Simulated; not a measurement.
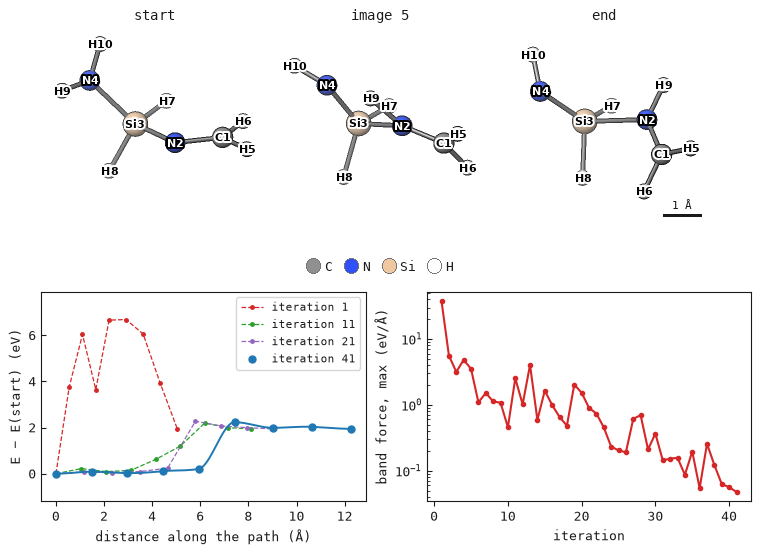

A search for the minimum-energy path of CH6N2Si by the nudged elastic band. Images are numbered from 0 (start) to 8 (end). The plot follows the band through its iterations. A ball-and-stick model, seen from a free direction.

Level of theory: RKS PBE0-D4/6-31G*. Settings: 7 movable images; climbing image; force threshold 0.05 eV/Å; iteration limit 60; starting path through a guess of the saddle point.

### Did the band converge, and can the barrier be trusted?

The run is converged, with reservations. The band converged in 41 iterations. The largest component of the band force went from 37 to 0.048 eV/Å. The climbing image converged on the top of the path. Its vibrational analysis gives one imaginary mode (1298i cm⁻¹), as a transition state must have. The first iteration put the highest image at 6.68 eV. The highest point, image 5, lies 2.23 eV above the start and 0.29 eV above the end; the end is at +1.94 eV relative to the start.

Wall time of the runs: PBE0-D4/6-31G* vibrational analysis, 2.2 min; PBE0-D4/6-31G* path search (10 atoms), 15 min. They ran on one thread of Arm Neoverse V1. Each time covers all that its run computed. The hosts were shared, and the program was a development build.
